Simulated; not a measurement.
The calculation's input:

```
crystal:
  lattice:
    - [-1.9659730873, 1.9659730873, 13.8875554844]
    - [1.9659730873, -1.9659730873, 13.8875554844]
    - [1.9659730873, 1.9659730873, -13.8875554844]
  atoms:
    - { symbol: Zn, position: [0.7022378787, 0.7022378787, 0.0] }
    - { symbol: Zn, position: [0.2977621213, 0.2977621213, 0.0] }
    - { symbol: Zn, position: [0.8934763907, 0.8934763907, 0.0] }
    - { symbol: Zn, position: [0.5, 0.5, 0.0] }
    - { symbol: Zn, position: [0.1065236093, 0.1065236093, 0.0] }
    - { symbol: Se, position: [0.4467792615, 0.9467792615, 0.5] }
    - { symbol: Se, position: [0.0532207385, 0.5532207385, 0.5] }
    - { symbol: S, position: [0.25, 0.75, 0.5] }
    - { symbol: S, position: [0.8456196034, 0.3456196034, 0.5] }
    - { symbol: S, position: [0.6543803966, 0.1543803966, 0.5] }
basis:
  ecutwfc: 500
kpoints:
  mp_grid: { grid: [10, 10, 10] }
  band_path:
    path:
      - [[0.0, 0.0, 0.0], [0.0, 0.0, 0.5], [0.25, 0.25, 0.25], [0.0, 0.5, 0.0], [0.0, 0.0, 0.0], [0.5, 0.5, -0.5], [0.25501007, 0.74498993, -0.25501007]]
      - [[-0.25501007, 0.25501007, 0.25501007], [0.0, 0.0, 0.0]]
      - [[0.0, 0.0, 0.5], [-0.01002013, 0.01002013, 0.5]]
      - [[0.5, 0.5, -0.01002013], [0.5, 0.5, -0.5]]
    npoints: 14
hamiltonian:
  xc: r2scan
scf:
  occupations: { method: gaussian, width: 0.02 }
  n_extra_bands: 25
output:
  forces: true
  stress: true
  eigenvalues: true
  populations: true
  dos: { projected: true, de: 0.02, nscf_kmesh: { grid: [15, 15, 15] } }
  bader: true
  write_density: true
  write_potential: true
  elf: true
  volumetric_format: npy
```

Launched as:

```sh
dft run input.yaml --threads 4 --pin off --max-ram 8192MiB --backend cpu --events-out ev --progress --plain --runs-dir out
```

Below, planes, directions and counts refer to the conventional cell (a = 3.93 Å, b = 3.93 Å, c = 27.78 Å, α = 90.00°, β = 90.00°, γ = 90.00°).

Space group I-4m2; a structure generated by program, which may or may not match a known phase; computed pressure about −2 GPa in this cell.

Computed with DFT r2SCAN, scalar-relativistic, plane waves, PAW.

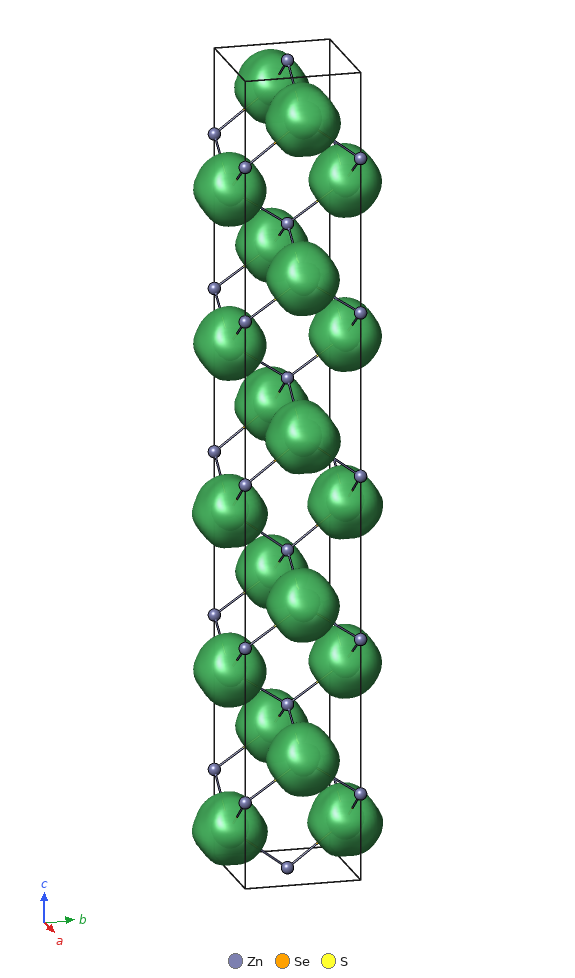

Zn$_{5}$Se$_{2}$S$_{3}$. Isosurface of the electron localisation function at 0.7 (green), seen at an oblique angle. Core shells and regions of very low density are left out. Sticks mark near contacts.

In a PAW calculation such maps are meaningful between the atoms, not at the nuclei.

**Identify the bonds, lone pairs and shells in this picture.**

The surface consists of six regions wrapped around S (the valence shell of each) and four regions wrapped around Se (the valence shell of each), counted in one cell of 20 atoms. Regions shared between cells count once.

Values along some short contacts:
Zn–S (2.37 Å): the ELF peaks at about 0.90 in the valence shell of S, 0.8 Å from its nucleus, and is about 0.60 at the midpoint. Zn–Se (2.46 Å): the ELF is about 0.60 at the midpoint.

Timing: the r2SCAN single point behind this (10 atoms in its input) took 14 min on 4 threads of Intel Xeon at 2.5 GHz (Skylake/Cascade Lake), with a peak memory of 4.1 GiB. The host was shared with other jobs. The program was a development build.
